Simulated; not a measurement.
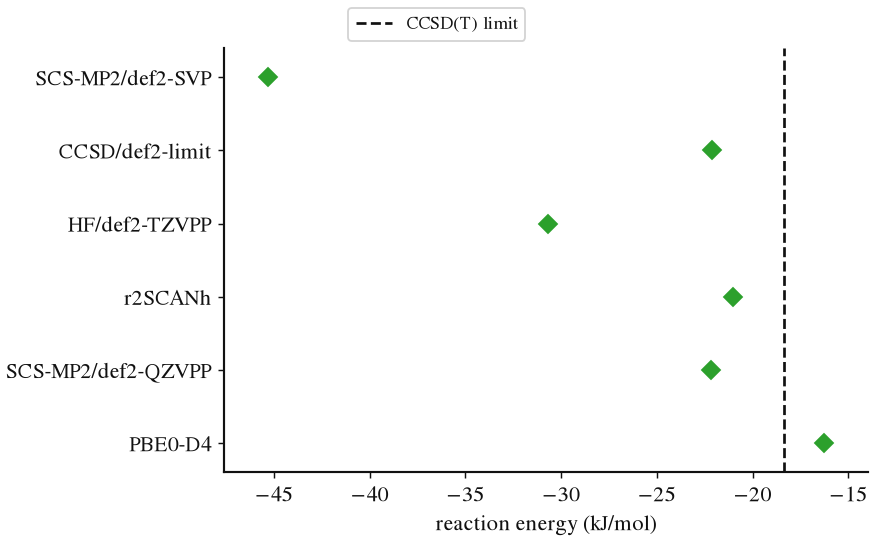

Electronic reaction energy of ZrH₃SeO₂F ([OH][Zr]([OH])([F])[SeH]) + H₂O (O) → ZrH₃O₃F ([OH][Zr]([OH])([OH])[F]) + H₂Se ([SeH2]) (SMILES in brackets) at several levels (functionals in def2-TZVPP unless a basis is named), isolated molecules at PBE0-D4 triple-zeta geometries, minima by their frequencies, no zero-point or thermal terms. The line is frozen-core CCSD(T) at the basis limit (MP2 extrapolated from triple and quadruple zeta, plus CCSD(T) less MP2 in a smaller set). No dispersion term is added to r2SCANh. The distance of SCS-MP2/def2-SVP and SCS-MP2/def2-QZVPP to the limit includes basis error. Core potentials past Kr.

Question: What range do the values span, the line included?

Answer: From −45.3 kJ/mol (SCS-MP2/def2-SVP) to −16.3 kJ/mol (PBE0-D4).

Question: Give the values.

Answer:
```tsv
level	kJ/mol	less CCSD(T) limit
SCS-MP2/def2-SVP	−45.3	−26.9
CCSD/def2-limit	−22.1	−3.7
HF/def2-TZVPP	−30.7	−12.3
r2SCANh	−21.0	−2.6
SCS-MP2/def2-QZVPP	−22.1	−3.8
PBE0-D4	−16.3	2.1
CCSD(T) limit	−18.4	0.0
```

Note: no scalar relativity up to krypton; outer-core shells are correlated without core-valence functions, which makes the correlated values less sure.
